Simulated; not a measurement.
# Run report: SrNi2As2, geometry relaxation (part 1 of 2)

SrNi2As2 (I4/mmm, 5 atoms in the cell), computed with DFT, PBE, plane waves, PAW, no spin polarisation.

The structure was built on a prototype by a generator; it need not be a known phase. Figures and captions count atoms from 1; the log counts them from 0 in places.

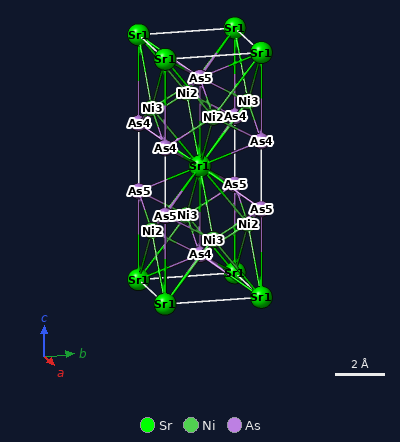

Figure 1. The starting structure (ball-and-stick view of the cell 2 times as large as that of the calculation, set on its symmetry axes, seen slightly off an axis; atoms are numbered from 1 in the order of the input).

## Key numbers

| quantity | value |
| --- | --- |
| outcome | converged |
| space group (tolerance 0.01 Å) | I4/mmm (139) |
| electrons treated | 76 |
| free energy | −24939.3150 eV |
| Fermi energy | 13.590 eV |
| gap on the k-point mesh | none (metallic) |
| pressure | 3.83 GPa |
| final volume | 86.55 Å³ |
| largest force (length of the vector) at the end | 0.008 eV/Å |
| final cell | a = 5.882 Å, b = 5.882 Å, c = 5.882 Å, α = 139.05°, β = 139.05°, γ = 59.30° |
| hardware | 1 thread of Arm Neoverse V2, 24 GiB of memory available, shared host |
| wall time | 36 s |
| peak memory | 0.42 GiB |

Settings chosen away from the usual ones: volume x 0.94, shape and atoms relaxed. These settings are looser than, or depart from, a standard set-up, so the numbers are not reference values for this system. Results for this metal are sensitive to the k-point mesh. The run has no spin polarisation, so a magnetic state may lie lower.

## Input file
```yaml
crystal:
  lattice:
    - [-2.0434525955, 2.0434525955, 5.181551884]
    - [2.0434525955, -2.0434525955, 5.181551884]
    - [2.0434525955, 2.0434525955, -5.181551884]
  atoms:
    - { symbol: Sr, position: [0.0, 0.0, 0.0] }
    - { symbol: Ni, position: [0.25, 0.75, 0.5] }
    - { symbol: Ni, position: [0.75, 0.25, 0.5] }
    - { symbol: As, position: [0.6387449273, 0.6387449273, 0.0] }
    - { symbol: As, position: [0.3612550727, 0.3612550727, 0.0] }
basis:
  ecutwfc: 420
kpoints:
  mp_grid: { grid: [6, 6, 6] }
hamiltonian:
  xc: pbe
scf:
  occupations: { method: fermi_dirac, width: 0.15 }
output:
  forces: true
  stress: true
  eigenvalues: true
relax:
  adjacent_minimum: "off"
  f_tol: 0.01
  max_steps: 30
  cell: { stress_tol: 0.1, fix: [volume] }
```

Command:
```bash
dft run input.yaml --threads 1 --pin off --max-ram 2560MiB --backend cpu --events-out ev --progress --plain --runs-dir out
```

## The program's output
```
basis.fft_grid_basis auto: the FFT boxes are laid along the combinations [[1, 0, 1], [0, 1, 1], [0, 0, 1]] of the cell's own vectors, 4.087, 4.087 and 5.933 Å long. The dense box has 30×30×40 points. Along the cell's own vectors, as sized, it would have 40×40×40, 1.78 times as many. Of the 16 symmetry operations that the crystal satisfies within crystal.symmetry.tolerance (time reversal apart; of a slab, those that keep its plane) the dense box along the cell's own vectors carries 16, and the one as laid loses 12 of those. basis.fft_grid_basis: typed keeps the cell's own vectors: state it where this run's energies or levels are differenced outside the engine with another run's, or held beside a run that keeps those vectors.
band count auto-derived: 47 (N_el = 76.0; filled up to band 38; 46 by the electrons, moments and atoms)
Engine: dft, aarch64-unknown-linux-gnu
Pseudopotentials: kind: paw
Pseudopotential: Sr, paw, valence charge 10, recommended cutoff 420 eV (normal), Sr.paw
Pseudopotential: Ni, paw, valence charge 18, recommended cutoff 420 eV (normal), Ni.paw
Pseudopotential: As, paw, valence charge 15, recommended cutoff 420 eV (normal), As.paw
Functional definition: PBE
  parameter kappa = 0.804
  parameter beta = 0.06672455060314922
  exchange = pbe_x(kappa = kappa, mu = beta*pi^2/3)
  correlation = pbe_c(beta = beta)
Crystal: 5 atoms, lattice volume = 86.546 Å³
Basis set: ecut = 420 eV, 1693 PW (Γ), FFT grids on a1+a3, a2+a3, a3, exchange–correlation on 60×60×80 points (8 copies of the dense FFT grid, shifted against one another)
Bands: 47, of which v1, the nominal top of the filled ones, is band 38 counted from 1 (37 counted from 0)
Symmetry: 16 space group operations
Space group: I4/mmm (ITA 139), of the structure as read, at distance tolerance 4.4e-5 Å
k-points: 30 of 216
Non-local potential: Sr, projectors of the file, l = 0: 3, l = 1: 2, l = 2: 2
Non-local potential: Ni, projectors of the file, l = 0: 3, l = 1: 2, l = 2: 3, l = 3: 1
Non-local potential: As, projectors of the file, l = 0: 2, l = 1: 2, l = 2: 3, l = 3: 1
PAW form: soft (Blöchl's): semilocal exchange-correlation on the pseudo side does not see the compensation charge
PAW one-centre angular grid: Sr, 110 points (default); XC on 64 Gauss nodes
PAW one-centre angular grid: Ni, 590 points (default); XC on 64 Gauss nodes
PAW one-centre angular grid: As, 590 points (default); XC on 64 Gauss nodes
Initial density: superposition of atomic densities (neutral atoms: chi_scale 0, normalization atom), corrected by the library's trained network
Initial wavefunctions: pseudopotential atomic-orbital guess
Functional: x = pbe(κ = 0.804, μ = 0.2195149727645171), c = pbe(β = 0.06672455060314922)
SCF iter   1: F=—  HF=-24939.298463 eV  |F-HF|=—  |Δ(HF+E_count)|=         —  Δρ=3.72e-3  dr2=1.65e-2  ethr=1.77e-3  ⟨swp⟩=7.1  Hψ=5916  notcnv=0  defer=6
preconditioner: auto → Kerker (q_TF=auto, 2.670 Å⁻¹)  [metal: Δε(μ)=0.036 eV  Ē_g=9.852 eV  σ=0.150 eV  W_gap=0.06  n_scr=32 (ndim 8)  ℏωp=24.6 eV  f_vac=0.000  D(μ)=3.21/eV (n_scr^D=32)]
SCF iter   2: F=—  HF=-24939.305127 eV  |F-HF|=—  |Δ(HF+E_count)|=   6.66e-3  Δρ=1.62e-3  dr2=1.17e-3  ethr=2.17e-5  ⟨swp⟩=2.0  Hψ=2666  notcnv=0  defer=7
SCF iter   3: F=—  HF=-24939.305048 eV  |F-HF|=—  |Δ(HF+E_count)|=   7.92e-5  Δρ=7.13e-4  dr2=2.43e-4  ethr=1.54e-6  ⟨swp⟩=2.0  Hψ=1935  notcnv=0  defer=7
SCF iter   4: F=—  HF=-24939.305088 eV  |F-HF|=—  |Δ(HF+E_count)|=   4.02e-5  Δρ=1.69e-4  dr2=2.52e-5  ethr=3.20e-7  ⟨swp⟩=2.0  Hψ=1826  notcnv=0  defer=7
SCF iter   5: F=—  HF=-24939.305082 eV  |F-HF|=—  |Δ(HF+E_count)|=   5.59e-6  Δρ=5.20e-5  dr2=3.03e-6  ethr=3.32e-8  ⟨swp⟩=2.0  Hψ=2287  notcnv=0  defer=7
SCF iter   6: F=—  HF=-24939.305082 eV  |F-HF|=—  |Δ(HF+E_count)|=   1.85e-7  Δρ=3.22e-5  dr2=1.23e-6  ethr=3.99e-9  ⟨swp⟩=2.0  Hψ=2020  notcnv=0  defer=7
SCF iter   7: F=—  HF=-24939.305082 eV  |F-HF|=—  |Δ(HF+E_count)|=   7.76e-8  Δρ=9.49e-6  dr2=1.60e-7  ethr=1.62e-9  ⟨swp⟩=2.0  Hψ=2255  notcnv=0  defer=7
SCF iter   8: F=—  HF=-24939.305082 eV  |F-HF|=—  |Δ(HF+E_count)|=   2.85e-8  Δρ=9.48e-6  dr2=1.16e-7  ethr=1.32e-10  ⟨swp⟩=7.0  Hψ=5173  notcnv=0
SCF iter   9: F=-24939.305082 eV  HF=-24939.305082 eV  |F-HF|=2.88e-8  |Δ(HF+E_count)|=   9.09e-9  Δρ=4.47e-6  dr2=2.86e-8  ethr=1.32e-10  ⟨swp⟩=4.1  Hψ=4115  notcnv=0
SCF 1 converged in 9 iterations: F = -24939.305082 eV  dr2 = 2.86e-8
  greatest PAW one-centre occupation: 1.001 electrons in one spin orbital (limit 2), on the Ni atom at site 2 (counted from 0), in its partial waves of l = 1
relax step   1: F+E_penalty+E_count = -24939.30508206 eV  Δ(F+E_penalty+E_count) = +0.000e0 eV  max|allowed force component| = 2.350e-1 eV/Å  Δτ_max = 0.0000 Å  P = +4.964 GPa  Ω = 86.546 Å³  fix = [volume]  reactions: volume +4.964 GPa  (9 SCF iters, dr2 threshold 1.00e-7 eV, accepted)
Basis set: ecut = 420 eV, 1685 PW (Γ), FFT grids on a1+a3, a2+a3, a3, exchange–correlation on 60×60×80 points (8 copies of the dense FFT grid, shifted against one another)
Initial density: handed on by an earlier stage of this run
Initial wavefunctions: those handed on with the density
iter 1 solved again at ethr=5.22e-6 eV; its pass at ethr=3.10e-3 eV (dr2=3.97e-3 eV) is discarded
SCF iter   1: F=—  HF=-24939.312081 eV  |F-HF|=—  |Δ(HF+E_count)|=         —  Δρ=2.19e-3  dr2=3.84e-3  ethr=5.22e-6  ⟨swp⟩=2.0  Hψ=5939  notcnv=0
preconditioner: auto → Kerker (q_TF=auto, 2.670 Å⁻¹)  [metal: Δε(μ)=0.039 eV  Ē_g=9.837 eV  σ=0.150 eV  W_gap=0.07  n_scr=32 (ndim 8)  ℏωp=24.6 eV  f_vac=0.000  D(μ)=3.19/eV (n_scr^D=32)]
SCF iter   2: F=—  HF=-24939.311735 eV  |F-HF|=—  |Δ(HF+E_count)|=   3.46e-4  Δρ=8.57e-4  dr2=7.88e-4  ethr=5.05e-6  ⟨swp⟩=1.0  Hψ=1410  notcnv=0
SCF iter   3: F=—  HF=-24939.311608 eV  |F-HF|=—  |Δ(HF+E_count)|=   1.28e-4  Δρ=3.58e-4  dr2=1.32e-4  ethr=1.04e-6  ⟨swp⟩=2.5  Hψ=2003  notcnv=0
SCF iter   4: F=—  HF=-24939.311581 eV  |F-HF|=—  |Δ(HF+E_count)|=   2.68e-5  Δρ=7.10e-5  dr2=7.44e-6  ethr=1.74e-7  ⟨swp⟩=2.6  Hψ=2212  notcnv=0
SCF iter   5: F=—  HF=-24939.311579 eV  |F-HF|=—  |Δ(HF+E_count)|=   1.78e-6  Δρ=3.02e-5  dr2=1.05e-6  ethr=9.79e-9  ⟨swp⟩=2.0  Hψ=2257  notcnv=0
SCF iter   6: F=-24939.311579 eV  HF=-24939.311579 eV  |F-HF|=4.86e-8  |Δ(HF+E_count)|=   3.36e-7  Δρ=1.21e-5  dr2=1.70e-7  ethr=6.58e-10  ⟨swp⟩=6.6  Hψ=6391  notcnv=0
SCF 2 converged in 6 iterations: F = -24939.311579 eV  dr2 = 1.70e-7
relax step   2: F+E_penalty+E_count = -24939.31157871 eV  Δ(F+E_penalty+E_count) = -6.497e-3 eV  max|allowed force component| = 1.189e-1 eV/Å  Δτ_max = 0.0135 Å  P = +4.464 GPa  Ω = 86.546 Å³  energy of the carried Pulay correction = -2.635e-18 eV  fix = [volume]  reactions: volume +4.464 GPa  (6 SCF iters, dr2 threshold 5.00e-7 eV, accepted)
Basis set: ecut = 420 eV, 1677 PW (Γ), FFT grids on a1+a3, a2+a3, a3, exchange–correlation on 60×60×80 points (8 copies of the dense FFT grid, shifted against one another)
iter 1 solved again at ethr=1.30e-5 eV; its pass at ethr=3.10e-3 eV (dr2=9.91e-3 eV) is discarded
SCF iter   1: F=—  HF=-24939.316143 eV  |F-HF|=—  |Δ(HF+E_count)|=         —  Δρ=3.38e-3  dr2=9.89e-3  ethr=1.30e-5  ⟨swp⟩=1.7  Hψ=6458  notcnv=0
preconditioner: auto → Kerker (q_TF=auto, 2.670 Å⁻¹)  [metal: Δε(μ)=0.022 eV  Ē_g=9.815 eV  σ=0.150 eV  W_gap=0.04  n_scr=32 (ndim 8)  ℏωp=24.6 eV  f_vac=0.000  D(μ)=3.11/eV (n_scr^D=32)]
SCF iter   2: F=—  HF=-24939.315299 eV  |F-HF|=—  |Δ(HF+E_count)|=   8.44e-4  Δρ=1.32e-3  dr2=2.20e-3  ethr=1.30e-5  ⟨swp⟩=1.0  Hψ=1410  notcnv=0
SCF iter   3: F=—  HF=-24939.314963 eV  |F-HF|=—  |Δ(HF+E_count)|=   3.36e-4  Δρ=4.91e-4  dr2=3.06e-4  ethr=2.89e-6  ⟨swp⟩=2.1  Hψ=1786  notcnv=0
SCF iter   4: F=—  HF=-24939.314911 eV  |F-HF|=—  |Δ(HF+E_count)|=   5.13e-5  Δρ=1.32e-4  dr2=2.11e-5  ethr=4.03e-7  ⟨swp⟩=2.2  Hψ=2098  notcnv=0
SCF iter   5: F=—  HF=-24939.314908 eV  |F-HF|=—  |Δ(HF+E_count)|=   3.79e-6  Δρ=3.99e-5  dr2=2.70e-6  ethr=2.78e-8  ⟨swp⟩=2.0  Hψ=2131  notcnv=0
SCF iter   6: F=—  HF=-24939.314906 eV  |F-HF|=—  |Δ(HF+E_count)|=   1.76e-6  Δρ=2.48e-5  dr2=6.42e-7  ethr=6.58e-10  ⟨swp⟩=7.1  Hψ=7141  notcnv=0
SCF iter   7: F=-24939.314906 eV  HF=-24939.314906 eV  |F-HF|=8.83e-9  |Δ(HF+E_count)|=   1.37e-7  Δρ=9.21e-6  dr2=8.60e-8  ethr=6.58e-10  ⟨swp⟩=5.0  Hψ=5727  notcnv=0
SCF 3 converged in 7 iterations: F = -24939.314906 eV  dr2 = 8.60e-8
relax step   3: F+E_penalty+E_count = -24939.31490600 eV  Δ(F+E_penalty+E_count) = -3.327e-3 eV  max|allowed force component| = 1.523e-2 eV/Å  Δτ_max = 0.0157 Å  P = +3.839 GPa  Ω = 86.546 Å³  fix = [volume]  reactions: volume +3.839 GPa  (7 SCF iters, dr2 threshold 5.00e-7 eV, accepted)
iter 1 solved again at ethr=8.99e-8 eV; its pass at ethr=3.10e-3 eV (dr2=6.84e-5 eV) is discarded
SCF iter   1: F=—  HF=-24939.314998 eV  |F-HF|=—  |Δ(HF+E_count)|=         —  Δρ=2.58e-4  dr2=6.84e-5  ethr=8.99e-8  ⟨swp⟩=3.0  Hψ=5859  notcnv=0
preconditioner: auto → Kerker (q_TF=auto, 2.670 Å⁻¹)  [metal: Δε(μ)=0.002 eV  Ē_g=9.794 eV  σ=0.150 eV  W_gap=0.00  n_scr=32 (ndim 8)  ℏωp=24.6 eV  f_vac=0.000  D(μ)=3.14/eV (n_scr^D=32)]
SCF iter   2: F=—  HF=-24939.314988 eV  |F-HF|=—  |Δ(HF+E_count)|=   1.05e-5  Δρ=1.03e-4  dr2=1.85e-5  ethr=8.99e-8  ⟨swp⟩=1.0  Hψ=1410  notcnv=0
SCF iter   3: F=—  HF=-24939.314972 eV  |F-HF|=—  |Δ(HF+E_count)|=   1.59e-5  Δρ=5.33e-5  dr2=4.05e-6  ethr=2.44e-8  ⟨swp⟩=1.8  Hψ=1796  notcnv=0
SCF iter   4: F=—  HF=-24939.314974 eV  |F-HF|=—  |Δ(HF+E_count)|=   2.31e-6  Δρ=1.63e-5  dr2=3.05e-7  ethr=5.32e-9  ⟨swp⟩=2.0  Hψ=1828  notcnv=0
SCF iter   5: F=—  HF=-24939.314974 eV  |F-HF|=—  |Δ(HF+E_count)|=   5.14e-8  Δρ=4.15e-6  dr2=2.08e-8  ethr=4.02e-10  ⟨swp⟩=2.0  Hψ=2353  notcnv=0
SCF iter   6: F=-24939.314974 eV  HF=-24939.314974 eV  |F-HF|=1.46e-9  |Δ(HF+E_count)|=   1.57e-8  Δρ=2.30e-6  dr2=7.10e-9  ethr=1.91e-11  ⟨swp⟩=5.1  Hψ=5446  notcnv=0
SCF 4 converged in 6 iterations: F = -24939.314974 eV  dr2 = 7.10e-9
relax step   4: F+E_penalty+E_count = -24939.31497421 eV  Δ(F+E_penalty+E_count) = -6.821e-5 eV  max|allowed force component| = 8.203e-3 eV/Å  Δτ_max = 0.0008 Å  P = +3.833 GPa  Ω = 86.546 Å³  energy of the carried Pulay correction = +5.270e-18 eV  fix = [volume]  reactions: volume +3.833 GPa  (6 SCF iters, dr2 threshold 1.45e-8 eV, accepted)
Initial wavefunctions: pseudopotential atomic-orbital guess (no wavefunctions were taken with the density)
iter 1 solved again at ethr=1.13e-5 eV; its pass at ethr=3.10e-3 eV (dr2=8.62e-3 eV) is discarded
SCF iter   1: F=—  HF=-24939.314930 eV  |F-HF|=—  |Δ(HF+E_count)|=         —  Δρ=9.57e-5  dr2=3.53e-7  ethr=1.13e-5  ⟨swp⟩=2.1  Hψ=8666  notcnv=0
eigensolver tolerance schedule: the retry pair's looser diagonalisation over-reported the residual by 24446.93 of it (diagonalisation noise at an unbounded share of the residual, at the tolerance the schedule requests for it); recorded, not acted on — ethr = c·dr2/N_el stays at c = 1.0e-1
preconditioner: auto → Kerker (q_TF=auto, 2.670 Å⁻¹)  [metal: Δε(μ)=0.002 eV  Ē_g=9.793 eV  σ=0.150 eV  W_gap=0.00  n_scr=32 (ndim 8)  ℏωp=24.6 eV  f_vac=0.000  D(μ)=3.14/eV (n_scr^D=32)]
SCF iter   2: F=—  HF=-24939.314965 eV  |F-HF|=—  |Δ(HF+E_count)|=   3.45e-5  Δρ=4.91e-5  dr2=9.10e-8  ethr=4.64e-10  ⟨swp⟩=4.0  Hψ=4168  notcnv=0
SCF iter   3: F=—  HF=-24939.314975 eV  |F-HF|=—  |Δ(HF+E_count)|=   1.04e-5  Δρ=2.06e-5  dr2=1.25e-8  ethr=1.20e-10  ⟨swp⟩=2.0  Hψ=1567  notcnv=0
SCF iter   4: F=—  HF=-24939.314978 eV  |F-HF|=—  |Δ(HF+E_count)|=   2.29e-6  Δρ=1.28e-6  dr2=8.87e-10  ethr=1.65e-11  ⟨swp⟩=2.0  Hψ=1907  notcnv=0
SCF iter   5: F=—  HF=-24939.314978 eV  |F-HF|=—  |Δ(HF+E_count)|=   5.50e-9  Δρ=4.22e-7  dr2=3.14e-10  ethr=1.17e-12  ⟨swp⟩=1.7  Hψ=1732  notcnv=0
SCF iter   6: F=-24939.314978 eV  HF=-24939.314978 eV  |F-HF|=1.09e-11  |Δ(HF+E_count)|=  1.46e-11  Δρ=1.20e-7  dr2=2.47e-11  ethr=1.00e-12  ⟨swp⟩=4.9  Hψ=5198  notcnv=0
SCF 5 converged in 6 iterations: F = -24939.314978 eV  dr2 = 2.47e-11
relax step   5: F+E_penalty+E_count = -24939.31497753 eV  Δ(F+E_penalty+E_count) = -3.319e-6 eV  max|allowed force component| = 8.247e-3 eV/Å  Δτ_max = 0.0000 Å  P = +3.833 GPa  Ω = 86.546 Å³  fix = [volume]  reactions: volume +3.833 GPa  stress off target by 3.06e-2 GPa on what of the cell is left free  SCF on the basis re-selected at this cell (its energy is not comparable with the rows above)  (6 SCF iters)
```
